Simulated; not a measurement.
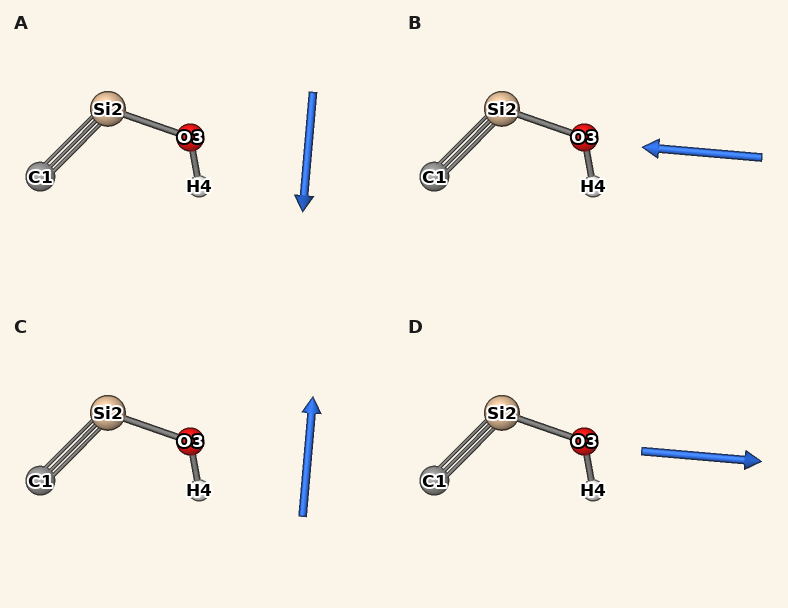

The same molecule four times, each with an arrow. State: neutral, doublet. Computed geometry: PBE0-D4/def2-TZVP optimisation. No frequency run is at hand to confirm it as a minimum. Level of theory: UKS PBE0-D4/def2-TZVP.

Which arrow points along the dipole moment, from the negative to the positive end?

D. The dipole moment is 1.88 D; it points from the side of C1 to the side of H4 (the outermost atoms at the two ends).

The determinant isn't a pure spin state (⟨S²⟩ up to 1.59).

Timing: the PBE0-D4/def2-TZVP relaxation behind this (4 atoms in its input) took 77 s on 2 threads of Arm Neoverse V1. The host was shared, so the time is rough. The program was a development build.
